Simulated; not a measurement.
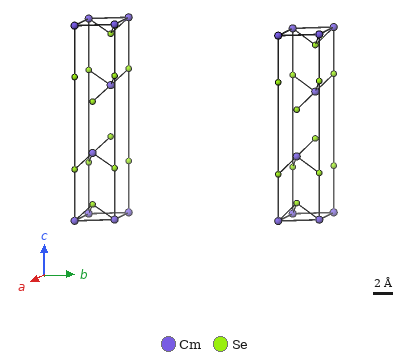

Two geometries of a crystal of CmSe2 (built on the CdCl2 type) (coarse preliminary run), drawn at one scale. One is the start of a relaxation, the other its converged end. Style: ball-and-stick. Shown: the conventional cell (3 times the calculation's cell), slightly off an axis. Lengths and directions refer to the drawn axes.

These are results of an electronic-structure code, DFT PBE+U, scalar-relativistic, plane waves, PAW, not measurements. Settings: plane-wave cutoff 420 eV; k-point mesh 6 × 6 × 6; occupations gaussian; smearing width 0.05 eV; U Cm 4.0 eV; collinear spin; cell relaxed at fixed volume; force threshold 0.04 eV/Å; at most 40 steps.

Which one is relaxed?

Answer. The left one is the relaxed one. The energy falls by 73.0 meV per atom in 4 accepted moves (5 points after the start). The largest force component goes from 0.86 to 0.00097 eV/Å. The pressure goes from −4.55 to −0.28 GPa. At 1 point the geometry stayed and the basis and grid were re-selected for the new cell (energy shift of less than 0.05 meV per atom at most each time). The largest moves relative to the cell, 0.24 Å, are those of Se atoms. Cm stays in place. The drawn cell changes at constant volume: a = b 4.435 → 4.322 Å (−2.5 %), c 20.112 → 21.176 Å (+5.3 %). Near-neighbour distances that change, for instance: Cm–Se 3.038 → 2.903 Å. Among the angles between lasting bonds that change: Cm–Se–Cm 93.7° → 96.2°, Se–Cm–Se 93.7° → 96.2°, Se–Cm–Se 86.3° → 83.8°. The space group stays R-3m (No. 166). The run may lie on a higher electronic state than the lowest, so the end point isn't shown to be the ground-state structure. The run took roughly 110 core-seconds on a shared host.
